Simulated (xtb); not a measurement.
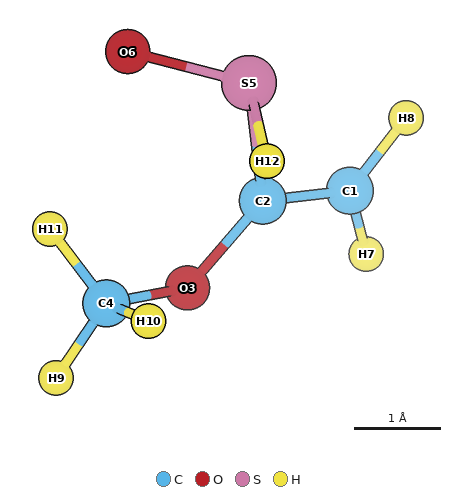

**Figure 1.** The structure (ball-and-stick view, seen at a tilt; atoms are numbered from 1 in the order of the input).

Energy and gradient calculation of C$_{3}$H$_{6}$O$_{2}$S

- system: C$_{3}$H$_{6}$O$_{2}$S, multiplicity 3, SMILES C=C(OC)[SH]=O
- method: GFN2-xTB (xtb 6.7.1)

The geometry is that of the parent species in another charge or spin state. The geometry comes from this level: GFN2-xTB.

**Input file (struc.xyz)**
```
12
start
C     -0.23494000     0.36513000    -2.06008000
C     -0.14750000     0.16039000    -0.75198000
O      0.11372000    -1.04717000    -0.22474000
C      0.38230000    -1.17442000     1.15944000
S     -0.47564000     1.64412000     0.30124000
O     -1.31337000     1.24473000     1.43193000
H     -0.06494000    -0.42569000    -2.76806000
H     -0.48376000     1.33752000    -2.43850000
H      0.54361000    -2.23871000     1.32196000
H      1.28760000    -0.62650000     1.44170000
H     -0.45683000    -0.83348000     1.76874000
H      0.84976000     1.59408000     0.81834000
```

Command:
```bash
xtb struc.xyz -c 0 --uhf 2 --grad --json | tee xtb.out
```

**Log**
```
* xtb version 6.7.1
   ID    Z sym.   atoms
    1    6 C      1, 2, 4
    2    8 O      3, 6
    3   16 S      5
    4    1 H      7-12

           -------------------------------------------------
          |                Calculation Setup                |
           -------------------------------------------------

          program call               : xtb struc.xyz -c 0 --uhf 2 --grad --json
          coordinate file            : struc.xyz
          omp threads                :                     1

           -------------------------------------------------
          |                 G F N 2 - x T B                 |
           -------------------------------------------------

      * Hamiltonian:
        H0-scaling (s, p, d)           1.850000    2.230000    2.230000
        zeta-weighting                 0.500000
      * Dispersion:
        s8                             2.700000
        a1                             0.520000
        a2                             5.000000
        s9                             5.000000
      * Repulsion:
        kExp                           1.500000    1.000000
        rExp                           1.000000
      * Coulomb:
        alpha                          2.000000
        third order                    shell-resolved
        anisotropic                    true
        a3                             3.000000
        a5                             4.000000
        cn-shift                       1.200000
        cn-exp                         4.000000
        max-rad                        5.000000

          ...................................................
          :                      SETUP                      :
          :.................................................:
          :  # basis functions                  36          :
          :  # atomic orbitals                  35          :
          :  # shells                           19          :
          :  # electrons                        36          :
          :  max. iterations                   250          :
          :  Hamiltonian                  GFN2-xTB          :
          :  restarted?                      false          :
          :  GBSA solvation                  false          :
          :  PC potential                    false          :
          :  electronic temp.          300.0000000     K    :
          :  accuracy                    1.0000000          :
          :  -> integral cutoff          0.2500000E+02      :
          :  -> integral neglect         0.1000000E-07      :
          :  -> SCF convergence          0.1000000E-05 Eh   :
          :  -> wf. convergence          0.1000000E-03 e    :
          :  Broyden damping             0.4000000          :
          :  net charge                          0          :
          :  unpaired electrons                  2          :
          ...................................................

 iter      E             dE          RMSdq      gap      omega  full diag
   1    -20.7831679 -0.207832E+02  0.507E+00    0.75       0.0  T
   2    -20.7936009 -0.104330E-01  0.281E+00    0.67       1.0  T
   3    -20.6480397  0.145561E+00  0.449E+00    0.46       1.0  T
   4    -20.7946508 -0.146611E+00  0.132E+00    0.48       1.0  T
   5    -20.8048740 -0.102232E-01  0.517E-01    0.56       1.0  T
   6    -20.8063511 -0.147707E-02  0.355E-01    0.51       1.0  T
   7    -20.8072251 -0.874074E-03  0.141E-01    0.55       1.0  T
   8    -20.8073789 -0.153766E-03  0.440E-02    0.53       1.0  T
   9    -20.8073848 -0.589587E-05  0.123E-02    0.54       2.3  T
  10    -20.8073851 -0.337877E-06  0.818E-03    0.54       3.5  T
  11    -20.8073858 -0.669470E-06  0.257E-03    0.54      11.2  T
  12    -20.8073858 -0.903215E-08  0.168E-03    0.54      17.2  T
  13    -20.8073858 -0.262575E-07  0.360E-04    0.54      80.1  T
  14    -20.8073858 -0.105864E-08  0.106E-04    0.54     272.3  T

   *** convergence criteria satisfied after 14 iterations ***

         #    Occupation            Energy/Eh            Energy/eV
      -------------------------------------------------------------
         1        2.0000           -0.7601926             -20.6859
       ...           ...                  ...                  ...
        13        2.0000           -0.4924835             -13.4012
        14        2.0000           -0.4887317             -13.2991
        15        2.0000           -0.4776265             -12.9969
        16        2.0000           -0.4232714             -11.5178
        17        1.9998           -0.4083804             -11.1126
        18        1.0002           -0.3920673             -10.6687
        19        1.0000           -0.2258826              -6.1466 (HOMO)
        20        0.0000           -0.2061993              -5.6110 (LUMO)
        21                         -0.1621057              -4.4111
        22                         -0.0774899              -2.1086
        23                         -0.0148546              -0.4042
        24                          0.0067551               0.1838
       ...                                ...                  ...
        35                          0.9090602              24.7368
      -------------------------------------------------------------
                  HL-Gap            0.0196833 Eh            0.5356 eV
             Fermi-level           -0.3081324 Eh           -8.3847 eV

 transition dipole moment (au) for excitation:          18          19
     X       Y       Z
   0.1446  -0.0283   1.2635  total (au/Debye):    1.272   3.233
 dE (eV)             :    4.522
 oscillator strength :  0.25354E+00

 SCC (total)                   0 d,  0 h,  0 min,  0.013 sec
 SCC setup                      ...        0 min,  0.000 sec (  0.885%)
 Dispersion                     ...        0 min,  0.000 sec (  0.454%)
 classical contributions        ...        0 min,  0.000 sec (  0.178%)
 integral evaluation            ...        0 min,  0.001 sec ( 10.367%)
 iterations                     ...        0 min,  0.006 sec ( 48.807%)
 molecular gradient             ...        0 min,  0.003 sec ( 23.930%)
 printout                       ...        0 min,  0.002 sec ( 15.196%)

         :::::::::::::::::::::::::::::::::::::::::::::::::::::
         ::                     SUMMARY                     ::
         :::::::::::::::::::::::::::::::::::::::::::::::::::::
         :: total energy             -20.621140471517 Eh    ::
         :: gradient norm              0.194673886708 Eh/a0 ::
         :: HOMO-LUMO gap              0.535608860935 eV    ::
         ::.................................................::
         :: SCC energy               -20.807373009106 Eh    ::
         :: -> isotropic ES            0.041042999123 Eh    ::
         :: -> anisotropic ES          0.001414285528 Eh    ::
         :: -> anisotropic XC          0.002697213327 Eh    ::
         :: -> dispersion             -0.008032757899 Eh    ::
         :: repulsion energy           0.186232537589 Eh    ::
         :: add. restraining           0.000000000000 Eh    ::
         :: total charge               0.000000000029 e     ::
         :::::::::::::::::::::::::::::::::::::::::::::::::::::

           -------------------------------------------------
          |                Property Printout                |
           -------------------------------------------------

    * Orbital Energies and Occupations

         #    Occupation            Energy/Eh            Energy/eV
      -------------------------------------------------------------
         1        2.0000           -0.7601926             -20.6859
       ...           ...                  ...                  ...
         7        2.0000           -0.5827163             -15.8565
         8        2.0000           -0.5739929             -15.6191
         9        2.0000           -0.5414944             -14.7348
        10        2.0000           -0.5317270             -14.4690
        11        2.0000           -0.5046993             -13.7336
        12        2.0000           -0.5012995             -13.6411
        13        2.0000           -0.4924835             -13.4012
        14        2.0000           -0.4887317             -13.2991
        15        2.0000           -0.4776265             -12.9969
        16        2.0000           -0.4232714             -11.5178
        17        1.9998           -0.4083804             -11.1126
        18        1.0002           -0.3920673             -10.6687
        19        1.0000           -0.2258826              -6.1466 (HOMO)
        20        0.0000           -0.2061993              -5.6110 (LUMO)
        21                         -0.1621057              -4.4111
        22                         -0.0774899              -2.1086
        23                         -0.0148546              -0.4042
        24                          0.0067551               0.1838
        25                          0.0638004               1.7361
        26                          0.1071778               2.9165
        27                          0.1307596               3.5582
        28                          0.1476479               4.0177
        29                          0.1818647               4.9488
        30                          0.1910972               5.2000
       ...                                ...                  ...
        35                          0.9090602              24.7368
      -------------------------------------------------------------
                  HL-Gap            0.0196833 Eh            0.5356 eV
             Fermi-level           -0.3081324 Eh           -8.3847 eV

     #   Z          covCN         q      C6AA      α(0)
     1   6 C        2.899    -0.137    31.513     9.204
     2   6 C        2.819     0.082    26.153     8.379
     3   8 O        1.706    -0.196    17.278     5.612
     4   6 C        3.642     0.027    20.468     6.505
     5  16 S        2.803     0.264   130.742    19.245
     6   8 O        0.860    -0.431    22.302     6.332
     7   1 H        0.926     0.065     2.140     2.287
     8   1 H        0.926     0.057     2.234     2.337
     9   1 H        0.925     0.075     2.031     2.229
    10   1 H        0.924     0.060     2.197     2.318
    11   1 H        0.924     0.096     1.819     2.109
    12   1 H        0.912     0.037     2.490     2.468

 Mol. C6AA /au·bohr⁶  :       1952.638036
 Mol. C8AA /au·bohr⁸  :      53662.409434
 Mol. α(0) /au        :         69.025409

Wiberg/Mayer (AO) data.
largest (>0.10) Wiberg bond orders for each atom

 ---------------------------------------------------------------------------
     #   Z sym  total        # sym  WBO       # sym  WBO       # sym  WBO
 ---------------------------------------------------------------------------
     1   6 C    3.502 --     2 C    1.214     8 H    0.975     7 H    0.966
                             5 S    0.163
     2   6 C    3.685 --     1 C    1.214     3 O    1.167     5 S    1.077
                             6 O    0.118
     3   8 O    2.365 --     2 C    1.167     4 C    0.985
     4   6 C    3.929 --     3 O    0.985     9 H    0.978    10 H    0.960
                            11 H    0.941
     5  16 S    3.917 --     6 O    1.733     2 C    1.077    12 H    0.822
                             1 C    0.163
     6   8 O    2.096 --     5 S    1.733     2 C    0.118
     7   1 H    0.996 --     1 C    0.966
     8   1 H    0.997 --     1 C    0.975
     9   1 H    0.994 --     4 C    0.978
    10   1 H    0.996 --     4 C    0.960
    11   1 H    0.990 --     4 C    0.941
    12   1 H    0.990 --     5 S    0.822
 ---------------------------------------------------------------------------

Topologies differ in total number of bonds
Writing topology from bond orders to xtbtopo.mol

molecular dipole:
                 x           y           z       tot (Debye)
 q only:        0.987      -0.270      -0.328
   full:        1.031      -0.376      -0.020       2.788
molecular quadrupole (traceless):
                xx          xy          yy          xz          yz          zz
 q only:       -2.838       2.307       2.691       4.952      -5.923       0.146
  q+dip:       -1.961       2.529       2.868       5.331      -4.548      -0.907
   full:       -1.936       2.491       2.385       5.443      -4.687      -0.449

           -------------------------------------------------
          | TOTAL ENERGY              -20.621140471517 Eh   |
          | GRADIENT NORM               0.194673886708 Eh/α |
          | HOMO-LUMO GAP               0.535608860935 eV   |
           -------------------------------------------------

------------------------------------------------------------------------
------------------------------------------------------------------------
 total:
 *  cpu-time:     0 d,  0 h,  0 min,  0.024 sec
 * ratio c/w:     1.000 speedup
 SCF:
 *  cpu-time:     0 d,  0 h,  0 min,  0.013 sec
 * ratio c/w:     0.999 speedup
```

**Standard error**
```
normal termination of xtb
```

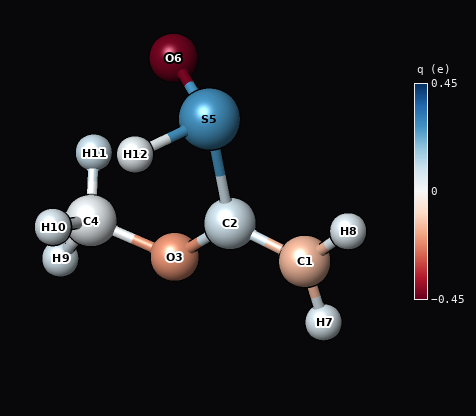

**Figure 2.** Mulliken charges, as the colour of each atom (ball-and-stick view, seen at a tilt; atoms are numbered from 1 in the order of the input). By element: C −0.14 to +0.08, O −0.43 to −0.20, S +0.26 and H +0.04 to +0.10 e.

**Summary**

| quantity | value |
| --- | --- |
| outcome | converged |
| electrons treated | 36 |
| total energy | −20.621140 hartree |
| dispersion energy | −0.008033 hartree |
| basis functions | 36 |
| largest force | 6.689 eV/Å |
| dipole moment | 2.79 D |
| hardware | 1 thread of Intel Xeon @ 2.50GHz (Skylake/Cascade Lake), 16 GiB of memory available, shared host |
| peak memory | 0.07 GiB |
